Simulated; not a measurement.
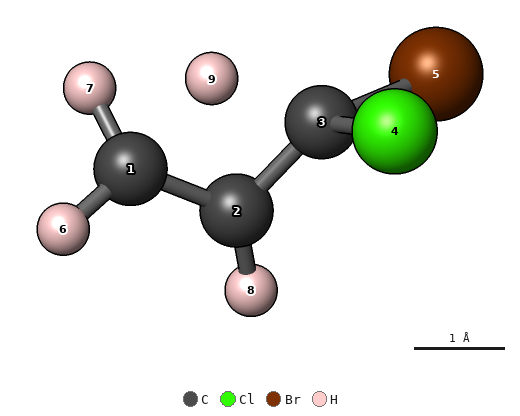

Fig. 1: The input geometry (ball-and-stick view, seen at a tilt; atoms are numbered from 1 in the order of the input).

# C$_{3}$H$_{4}$BrCl: molecular dynamics (part 1 of 3)

System: C$_{3}$H$_{4}$BrCl.
Method: RKS r2SCAN-D4/def2-SVP.

It belongs to a series of runs on one base structure; here: dynamics from the highest image of the converged band. Figures and captions count atoms from 1; the log counts them from 0 in places.

**The program's output**
```
Engine: dft, x86_64-unknown-linux-gnu
Functional definition: r2SCAN
  parameter k0 = 0.174
  parameter k1 = 0.065
  parameter a1 = 4.9479
  exchange = r2scan_x(k0 = k0, k1 = k1, a1 = a1)
  correlation = r2scan_c
1246 factors; their error is unknown
mean field evaluation 1: about -85714.2065 eV, gradient 5.7e1 eV
mean field evaluation 2: about -85683.0322 eV, gradient 1.1e2 eV
mean field evaluation 4: about -85722.2611 eV, gradient 2.0e1 eV
mean field evaluation 8: about -85723.2606 eV, gradient 1.5e-1 eV
mean field evaluation 16: about -85723.1595 eV, gradient 2.6e-3 eV
mean field -85723.15946447 eV, -3150.2680050748 hartree, gradient 2.9e-5 eV, S^2 0.000000; 0 other end points of the search recorded, 0 dependent functions left out
the calculation of the forces begins
reference -85723.15947239 eV, -3150.2680053658 hartree; 37, 37 occupied and 75, 75 virtual orbitals, 1246 factors
md step     0: t =     0.00 fs  T =   300.0 K  F+E_penalty+E_count = -85723.21786531 eV  E_kin = 0.271446 eV  conserved = -85722.94641931 eV  (32 SCF iters)
these checks for a lower state are left out or cut short: starts, cluster_reference, orbital_swaps, neighbouring_geometries, increment
1246 factors; their error is unknown
mean field -85723.15589785 eV, -3150.2678740039 hartree, gradient 2.3e-5 eV, S^2 0.000000; 0 other end points of the search recorded, 0 dependent functions left out
the calculation of the forces begins
reference -85723.15590574 eV, -3150.2678742941 hartree; 37, 37 occupied and 75, 75 virtual orbitals, 1246 factors
md step     1: t =     0.50 fs  T =   296.0 K  F+E_penalty+E_count = -85723.21414442 eV  E_kin = 0.267786 eV  conserved = -85722.94635814 eV  (34 SCF iters)
[... from here on the SCF iterations and repeated set-up lines of each step are left out, up to the last step ...]
md step     2: t =     1.00 fs  T =   284.5 K  F+E_penalty+E_count = -85723.20359378 eV  E_kin = 0.257419 eV  conserved = -85722.94617452 eV  (34 SCF iters)
md step     3: t =     1.50 fs  T =   268.8 K  F+E_penalty+E_count = -85723.18909761 eV  E_kin = 0.243188 eV  conserved = -85722.94590918 eV  (35 SCF iters)
md step     4: t =     2.00 fs  T =   253.3 K  F+E_penalty+E_count = -85723.17478915 eV  E_kin = 0.229158 eV  conserved = -85722.94563149 eV  (34 SCF iters)
md step     5: t =     2.50 fs  T =   242.7 K  F+E_penalty+E_count = -85723.16498711 eV  E_kin = 0.219577 eV  conserved = -85722.94541014 eV  (34 SCF iters)
md step     6: t =     3.00 fs  T =   240.8 K  F+E_penalty+E_count = -85723.16315446 eV  E_kin = 0.217875 eV  conserved = -85722.94527995 eV  (33 SCF iters)
md step     7: t =     3.50 fs  T =   249.9 K  F+E_penalty+E_count = -85723.17137691 eV  E_kin = 0.226152 eV  conserved = -85722.94522443 eV  (34 SCF iters)
md step     8: t =     4.00 fs  T =   271.3 K  F+E_penalty+E_count = -85723.19062265 eV  E_kin = 0.245438 eV  conserved = -85722.94518514 eV  (33 SCF iters)
md step     9: t =     4.50 fs  T =   305.6 K  F+E_penalty+E_count = -85723.22164535 eV  E_kin = 0.276554 eV  conserved = -85722.94509171 eV  (33 SCF iters)
md step    10: t =     5.00 fs  T =   355.0 K  F+E_penalty+E_count = -85723.26608084 eV  E_kin = 0.321182 eV  conserved = -85722.94489843 eV  (33 SCF iters)
md step    11: t =     5.50 fs  T =   422.8 K  F+E_penalty+E_count = -85723.32720310 eV  E_kin = 0.382594 eV  conserved = -85722.94460906 eV  (33 SCF iters)
md step    12: t =     6.00 fs  T =   514.7 K  F+E_penalty+E_count = -85723.40996092 eV  E_kin = 0.465680 eV  conserved = -85722.94428107 eV  (33 SCF iters)
md step    13: t =     6.50 fs  T =   636.8 K  F+E_penalty+E_count = -85723.52019320 eV  E_kin = 0.576173 eV  conserved = -85722.94401992 eV  (33 SCF iters)
md step    14: t =     7.00 fs  T =   794.8 K  F+E_penalty+E_count = -85723.66311250 eV  E_kin = 0.719151 eV  conserved = -85722.94396183 eV  (32 SCF iters)
md step    15: t =     7.50 fs  T =   991.4 K  F+E_penalty+E_count = -85723.84130649 eV  E_kin = 0.897071 eV  conserved = -85722.94423520 eV  (33 SCF iters)
md step    16: t =     8.00 fs  T =  1224.4 K  F+E_penalty+E_count = -85724.05277740 eV  E_kin = 1.107868 eV  conserved = -85722.94490921 eV  (32 SCF iters, 3 dispersion substeps)
md step    17: t =     8.50 fs  T =  1485.2 K  F+E_penalty+E_count = -85724.28978671 eV  E_kin = 1.343854 eV  conserved = -85722.94593280 eV  (33 SCF iters, 3 dispersion substeps)
md step    18: t =     9.00 fs  T =  1759.8 K  F+E_penalty+E_count = -85724.53941645 eV  E_kin = 1.592331 eV  conserved = -85722.94708545 eV  (32 SCF iters, 3 dispersion substeps)
md step    19: t =     9.50 fs  T =  2031.8 K  F+E_penalty+E_count = -85724.78643236 eV  E_kin = 1.838395 eV  conserved = -85722.94803777 eV  (31 SCF iters, 3 dispersion substeps)
md step    20: t =    10.00 fs  T =  2286.4 K  F+E_penalty+E_count = -85725.01747050 eV  E_kin = 2.068825 eV  conserved = -85722.94864514 eV  (32 SCF iters, 3 dispersion substeps)
md step    21: t =    10.50 fs  T =  2513.4 K  F+E_penalty+E_count = -85725.22324217 eV  E_kin = 2.274196 eV  conserved = -85722.94904603 eV  (32 SCF iters, 3 dispersion substeps)
md step    22: t =    11.00 fs  T =  2705.1 K  F+E_penalty+E_count = -85725.39713022 eV  E_kin = 2.447615 eV  conserved = -85722.94951503 eV  (32 SCF iters, 3 dispersion substeps)
md step    23: t =    11.50 fs  T =  2853.7 K  F+E_penalty+E_count = -85725.53224577 eV  E_kin = 2.582129 eV  conserved = -85722.95011705 eV  (32 SCF iters, 3 dispersion substeps)
md step    24: t =    12.00 fs  T =  2951.2 K  F+E_penalty+E_count = -85725.62089482 eV  E_kin = 2.670264 eV  conserved = -85722.95063074 eV  (32 SCF iters, 3 dispersion substeps)
md step    25: t =    12.50 fs  T =  2991.5 K  F+E_penalty+E_count = -85725.65752500 eV  E_kin = 2.706746 eV  conserved = -85722.95077930 eV  (32 SCF iters, 3 dispersion substeps)
md step    26: t =    13.00 fs  T =  2974.9 K  F+E_penalty+E_count = -85725.64220751 eV  E_kin = 2.691734 eV  conserved = -85722.95047340 eV  (31 SCF iters, 3 dispersion substeps)
md step    27: t =    13.50 fs  T =  2908.4 K  F+E_penalty+E_count = -85725.58146470 eV  E_kin = 2.631604 eV  conserved = -85722.94986060 eV  (32 SCF iters, 3 dispersion substeps)
md step    28: t =    14.00 fs  T =  2803.9 K  F+E_penalty+E_count = -85725.48612958 eV  E_kin = 2.536984 eV  conserved = -85722.94914600 eV  (32 SCF iters, 3 dispersion substeps)
md step    29: t =    14.50 fs  T =  2674.5 K  F+E_penalty+E_count = -85725.36841199 eV  E_kin = 2.419945 eV  conserved = -85722.94846719 eV  (32 SCF iters, 3 dispersion substeps)
md step    30: t =    15.00 fs  T =  2533.2 K  F+E_penalty+E_count = -85725.23991452 eV  E_kin = 2.292048 eV  conserved = -85722.94786638 eV  (31 SCF iters, 3 dispersion substeps)
md step    31: t =    15.50 fs  T =  2391.2 K  F+E_penalty+E_count = -85725.11094615 eV  E_kin = 2.163604 eV  conserved = -85722.94734219 eV  (32 SCF iters, 3 dispersion substeps)
md step    32: t =    16.00 fs  T =  2258.6 K  F+E_penalty+E_count = -85724.99050836 eV  E_kin = 2.043618 eV  conserved = -85722.94689045 eV  (33 SCF iters, 3 dispersion substeps)
md step    33: t =    16.50 fs  T =  2143.8 K  F+E_penalty+E_count = -85724.88629358 eV  E_kin = 1.939759 eV  conserved = -85722.94653507 eV  (32 SCF iters, 3 dispersion substeps)
md step    34: t =    17.00 fs  T =  2053.4 K  F+E_penalty+E_count = -85724.80429707 eV  E_kin = 1.857967 eV  conserved = -85722.94633047 eV  (32 SCF iters, 3 dispersion substeps)
md step    35: t =    17.50 fs  T =  1991.1 K  F+E_penalty+E_count = -85724.74798050 eV  E_kin = 1.801627 eV  conserved = -85722.94635398 eV  (33 SCF iters, 3 dispersion substeps)
md step    36: t =    18.00 fs  T =  1956.7 K  F+E_penalty+E_count = -85724.71716684 eV  E_kin = 1.770489 eV  conserved = -85722.94667811 eV  (33 SCF iters, 3 dispersion substeps)
md step    37: t =    18.50 fs  T =  1945.0 K  F+E_penalty+E_count = -85724.70715211 eV  E_kin = 1.759846 eV  conserved = -85722.94730591 eV  (33 SCF iters, 3 dispersion substeps)
md step    38: t =    19.00 fs  T =  1946.2 K  F+E_penalty+E_count = -85724.70902354 eV  E_kin = 1.760961 eV  conserved = -85722.94806283 eV  (33 SCF iters, 3 dispersion substeps)
md step    39: t =    19.50 fs  T =  1949.8 K  F+E_penalty+E_count = -85724.71272501 eV  E_kin = 1.764235 eV  conserved = -85722.94849021 eV  (31 SCF iters, 3 dispersion substeps)
md step    40: t =    20.00 fs  T =  1951.7 K  F+E_penalty+E_count = -85724.71394196 eV  E_kin = 1.765956 eV  conserved = -85722.94798626 eV  (33 SCF iters, 3 dispersion substeps)
md step    41: t =    20.50 fs  T =  1962.5 K  F+E_penalty+E_count = -85724.72216348 eV  E_kin = 1.775740 eV  conserved = -85722.94642336 eV  (33 SCF iters, 3 dispersion substeps)
md step    42: t =    21.00 fs  T =  2007.0 K  F+E_penalty+E_count = -85724.76084195 eV  E_kin = 1.815940 eV  conserved = -85722.94490173 eV  (33 SCF iters, 3 dispersion substeps)
md step    43: t =    21.50 fs  T =  2106.0 K  F+E_penalty+E_count = -85724.85070557 eV  E_kin = 1.905506 eV  conserved = -85722.94519933 eV  (33 SCF iters, 3 dispersion substeps)
md step    44: t =    22.00 fs  T =  2252.2 K  F+E_penalty+E_count = -85724.98559138 eV  E_kin = 2.037868 eV  conserved = -85722.94772352 eV  (33 SCF iters, 3 dispersion substeps)
md step    45: t =    22.50 fs  T =  2406.2 K  F+E_penalty+E_count = -85725.12796067 eV  E_kin = 2.177211 eV  conserved = -85722.95075017 eV  (33 SCF iters, 3 dispersion substeps)
md step    46: t =    23.00 fs  T =  2520.5 K  F+E_penalty+E_count = -85725.23291420 eV  E_kin = 2.280575 eV  conserved = -85722.95233925 eV  (34 SCF iters, 3 dispersion substeps)
md step    47: t =    23.50 fs  T =  2567.7 K  F+E_penalty+E_count = -85725.27540964 eV  E_kin = 2.323336 eV  conserved = -85722.95207333 eV  (33 SCF iters, 3 dispersion substeps)
md step    48: t =    24.00 fs  T =  2549.0 K  F+E_penalty+E_count = -85725.25714652 eV  E_kin = 2.306410 eV  conserved = -85722.95073629 eV  (33 SCF iters, 3 dispersion substeps)
md step    49: t =    24.50 fs  T =  2483.3 K  F+E_penalty+E_count = -85725.19617485 eV  E_kin = 2.246929 eV  conserved = -85722.94924550 eV  (33 SCF iters, 3 dispersion substeps)
md step    50: t =    25.00 fs  T =  2393.5 K  F+E_penalty+E_count = -85725.11375128 eV  E_kin = 2.165657 eV  conserved = -85722.94809390 eV  (34 SCF iters, 3 dispersion substeps)
md step    51: t =    25.50 fs  T =  2298.2 K  F+E_penalty+E_count = -85725.02683054 eV  E_kin = 2.079470 eV  conserved = -85722.94736007 eV  (33 SCF iters, 3 dispersion substeps)
md step    52: t =    26.00 fs  T =  2210.0 K  F+E_penalty+E_count = -85724.94656157 eV  E_kin = 1.999647 eV  conserved = -85722.94691481 eV  (34 SCF iters, 3 dispersion substeps)
md step    53: t =    26.50 fs  T =  2136.7 K  F+E_penalty+E_count = -85724.87994770 eV  E_kin = 1.933343 eV  conserved = -85722.94660494 eV  (33 SCF iters, 3 dispersion substeps)
md step    54: t =    27.00 fs  T =  2084.0 K  F+E_penalty+E_count = -85724.83202100 eV  E_kin = 1.885680 eV  conserved = -85722.94634140 eV  (35 SCF iters, 3 dispersion substeps)
md step    55: t =    27.50 fs  T =  2056.8 K  F+E_penalty+E_count = -85724.80716489 eV  E_kin = 1.861053 eV  conserved = -85722.94611233 eV  (34 SCF iters, 3 dispersion substeps)
md step    56: t =    28.00 fs  T =  2059.3 K  F+E_penalty+E_count = -85724.80927322 eV  E_kin = 1.863303 eV  conserved = -85722.94597015 eV  (35 SCF iters, 3 dispersion substeps)
md step    57: t =    28.50 fs  T =  2094.2 K  F+E_penalty+E_count = -85724.84090711 eV  E_kin = 1.894896 eV  conserved = -85722.94601147 eV  (33 SCF iters, 3 dispersion substeps)
md step    58: t =    29.00 fs  T =  2161.1 K  F+E_penalty+E_count = -85724.90175696 eV  E_kin = 1.955392 eV  conserved = -85722.94636484 eV  (33 SCF iters, 3 dispersion substeps)
md step    59: t =    29.50 fs  T =  2254.0 K  F+E_penalty+E_count = -85724.98665930 eV  E_kin = 2.039477 eV  conserved = -85722.94718268 eV  (34 SCF iters, 3 dispersion substeps)
md step    60: t =    30.00 fs  T =  2359.4 K  F+E_penalty+E_count = -85725.08342421 eV  E_kin = 2.134816 eV  conserved = -85722.94860778 eV  (32 SCF iters, 3 dispersion substeps)
md step    61: t =    30.50 fs  T =  2454.0 K  F+E_penalty+E_count = -85725.17112066 eV  E_kin = 2.220458 eV  conserved = -85722.95066222 eV  (33 SCF iters, 3 dispersion substeps)
md step    62: t =    31.00 fs  T =  2506.3 K  F+E_penalty+E_count = -85725.22068332 eV  E_kin = 2.267711 eV  conserved = -85722.95297271 eV  (32 SCF iters, 3 dispersion substeps)
md step    63: t =    31.50 fs  T =  2483.9 K  F+E_penalty+E_count = -85725.20186854 eV  E_kin = 2.247481 eV  conserved = -85722.95438718 eV  (33 SCF iters, 3 dispersion substeps)
md step    64: t =    32.00 fs  T =  2374.4 K  F+E_penalty+E_count = -85725.10140507 eV  E_kin = 2.148372 eV  conserved = -85722.95303332 eV  (33 SCF iters, 3 dispersion substeps)
md step    65: t =    32.50 fs  T =  2211.9 K  F+E_penalty+E_count = -85724.94932447 eV  E_kin = 2.001364 eV  conserved = -85722.94796049 eV  (34 SCF iters, 3 dispersion substeps)
md step    66: t =    33.00 fs  T =  2084.1 K  F+E_penalty+E_count = -85724.82776486 eV  E_kin = 1.885753 eV  conserved = -85722.94201198 eV  (33 SCF iters, 3 dispersion substeps)
md step    67: t =    33.50 fs  T =  2082.9 K  F+E_penalty+E_count = -85724.82548010 eV  E_kin = 1.884656 eV  conserved = -85722.94082422 eV  (33 SCF iters, 3 dispersion substeps)
md step    68: t =    34.00 fs  T =  2224.9 K  F+E_penalty+E_count = -85724.95894791 eV  E_kin = 2.013160 eV  conserved = -85722.94578806 eV  (32 SCF iters, 3 dispersion substeps)
md step    69: t =    34.50 fs  T =  2433.5 K  F+E_penalty+E_count = -85725.15381718 eV  E_kin = 2.201843 eV  conserved = -85722.95197409 eV  (33 SCF iters, 3 dispersion substeps)
md step    70: t =    35.00 fs  T =  2605.8 K  F+E_penalty+E_count = -85725.31274782 eV  E_kin = 2.357813 eV  conserved = -85722.95493508 eV  (32 SCF iters, 3 dispersion substeps)
md step    71: t =    35.50 fs  T =  2682.3 K  F+E_penalty+E_count = -85725.38149018 eV  E_kin = 2.427007 eV  conserved = -85722.95448322 eV  (32 SCF iters, 3 dispersion substeps)
md step    72: t =    36.00 fs  T =  2657.6 K  F+E_penalty+E_count = -85725.35715255 eV  E_kin = 2.404682 eV  conserved = -85722.95247027 eV  (33 SCF iters, 3 dispersion substeps)
md step    73: t =    36.50 fs  T =  2556.9 K  F+E_penalty+E_count = -85725.26388963 eV  E_kin = 2.313542 eV  conserved = -85722.95034716 eV  (33 SCF iters, 3 dispersion substeps)
md step    74: t =    37.00 fs  T =  2411.8 K  F+E_penalty+E_count = -85725.13096834 eV  E_kin = 2.182286 eV  conserved = -85722.94868237 eV  (33 SCF iters, 3 dispersion substeps)
md step    75: t =    37.50 fs  T =  2249.5 K  F+E_penalty+E_count = -85724.98291092 eV  E_kin = 2.035397 eV  conserved = -85722.94751403 eV  (34 SCF iters, 3 dispersion substeps)
md step    76: t =    38.00 fs  T =  2089.9 K  F+E_penalty+E_count = -85724.83772493 eV  E_kin = 1.891006 eV  conserved = -85722.94671898 eV  (35 SCF iters, 3 dispersion substeps)
md step    77: t =    38.50 fs  T =  1947.3 K  F+E_penalty+E_count = -85724.70809294 eV  E_kin = 1.761925 eV  conserved = -85722.94616826 eV  (34 SCF iters, 3 dispersion substeps)
md step    78: t =    39.00 fs  T =  1831.5 K  F+E_penalty+E_count = -85724.60298097 eV  E_kin = 1.657195 eV  conserved = -85722.94578612 eV  (33 SCF iters, 3 dispersion substeps)
md step    79: t =    39.50 fs  T =  1749.7 K  F+E_penalty+E_count = -85724.52870088 eV  E_kin = 1.583153 eV  conserved = -85722.94554790 eV  (35 SCF iters, 3 dispersion substeps)
md step    80: t =    40.00 fs  T =  1706.2 K  F+E_penalty+E_count = -85724.48923561 eV  E_kin = 1.543769 eV  conserved = -85722.94546617 eV  (34 SCF iters, 3 dispersion substeps)
md step    81: t =    40.50 fs  T =  1702.4 K  F+E_penalty+E_count = -85724.48599460 eV  E_kin = 1.540410 eV  conserved = -85722.94558413 eV  (35 SCF iters, 3 dispersion substeps)
md step    82: t =    41.00 fs  T =  1736.4 K  F+E_penalty+E_count = -85724.51713682 eV  E_kin = 1.571159 eV  conserved = -85722.94597788 eV  (35 SCF iters, 3 dispersion substeps)
md step    83: t =    41.50 fs  T =  1801.2 K  F+E_penalty+E_count = -85724.57647439 eV  E_kin = 1.629725 eV  conserved = -85722.94674957 eV  (35 SCF iters, 3 dispersion substeps)
md step    84: t =    42.00 fs  T =  1883.3 K  F+E_penalty+E_count = -85724.65206179 eV  E_kin = 1.704068 eV  conserved = -85722.94799414 eV  (35 SCF iters, 3 dispersion substeps)
md step    85: t =    42.50 fs  T =  1962.1 K  F+E_penalty+E_count = -85724.72506422 eV  E_kin = 1.775361 eV  conserved = -85722.94970346 eV  (34 SCF iters, 3 dispersion substeps)
md step    86: t =    43.00 fs  T =  2010.2 K  F+E_penalty+E_count = -85724.77045449 eV  E_kin = 1.818899 eV  conserved = -85722.95155527 eV  (35 SCF iters, 3 dispersion substeps)
md step    87: t =    43.50 fs  T =  2000.3 K  F+E_penalty+E_count = -85724.76254229 eV  E_kin = 1.809897 eV  conserved = -85722.95264506 eV  (34 SCF iters, 3 dispersion substeps)
md step    88: t =    44.00 fs  T =  1919.9 K  F+E_penalty+E_count = -85724.68873875 eV  E_kin = 1.737182 eV  conserved = -85722.95155699 eV  (34 SCF iters, 3 dispersion substeps)
md step    89: t =    44.50 fs  T =  1792.2 K  F+E_penalty+E_count = -85724.56921463 eV  E_kin = 1.621658 eV  conserved = -85722.94755654 eV  (33 SCF iters, 3 dispersion substeps)
md step    90: t =    45.00 fs  T =  1682.0 K  F+E_penalty+E_count = -85724.46451705 eV  E_kin = 1.521874 eV  conserved = -85722.94264354 eV  (33 SCF iters, 3 dispersion substeps)
md step    91: t =    45.50 fs  T =  1662.3 K  F+E_penalty+E_count = -85724.44513025 eV  E_kin = 1.504113 eV  conserved = -85722.94101695 eV  (33 SCF iters, 3 dispersion substeps)
md step    92: t =    46.00 fs  T =  1756.9 K  F+E_penalty+E_count = -85724.53394582 eV  E_kin = 1.589641 eV  conserved = -85722.94430494 eV  (34 SCF iters, 3 dispersion substeps)
md step    93: t =    46.50 fs  T =  1917.5 K  F+E_penalty+E_count = -85724.68435341 eV  E_kin = 1.734990 eV  conserved = -85722.94936378 eV  (33 SCF iters, 3 dispersion substeps)
md step    94: t =    47.00 fs  T =  2066.0 K  F+E_penalty+E_count = -85724.82189667 eV  E_kin = 1.869382 eV  conserved = -85722.95251478 eV  (35 SCF iters, 3 dispersion substeps)
```

Run time: the r2SCAN-D4/def2-SVP dynamics run behind this (9 atoms in its input) took 4.4 min of wall time on 2 threads of AMD EPYC 9R45 (Zen 5), with a peak memory of 0.2 GiB. Command: `dft run input.yaml --threads 2 --pin off --max-ram 3072MiB --backend cpu --events-out ev --progress --plain --runs-dir out`. The host was shared with other jobs. The program was a development build.
